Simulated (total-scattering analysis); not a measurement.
# Pair distribution function of zinc-blende GaAs

Zinc-blende GaAs at 300 K, in a periodic box of 64 atoms; ab initio molecular dynamics, DFT, PBEsol, plane waves, PAW, Langevin thermostat, no spin, fixed volume, run in the unnamed code. The density is 5.24 g/cm³. All curves are averages over 0.8 ps.

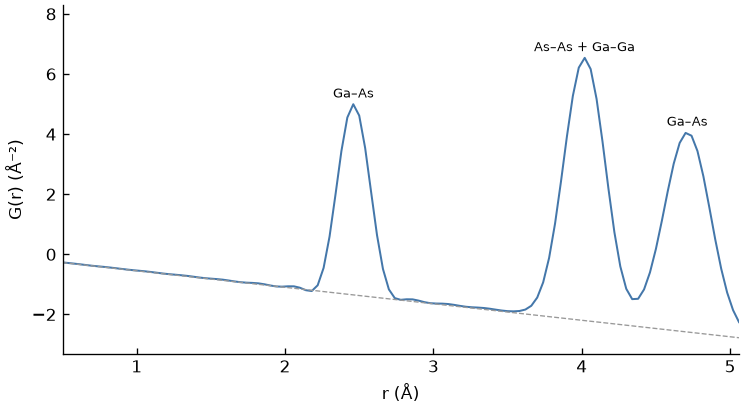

Here the peak at 2.46 Å comes mainly from Ga–As pairs, that at 4.02 Å from As–As and Ga–Ga pairs together and that at 4.71 Å from Ga–As pairs. The dashed line is −4πρ₀r, with 0.0437 atoms per Å³; G(r) runs along it at small r, where there are no pairs. The curve includes the broadening of a measurement up to Q = 25 Å⁻¹ with a Lorch window. It is the one for X-rays.

Values given without a source come from calculations.

Measured cost: 84 min on 4 threads of Arm Neoverse V2, shared host (unnamed code, dynamics stopped short of 397 steps, PBEsol, GaAs, 64 atoms, k-mesh 1×1×1, cutoff 340 eV).
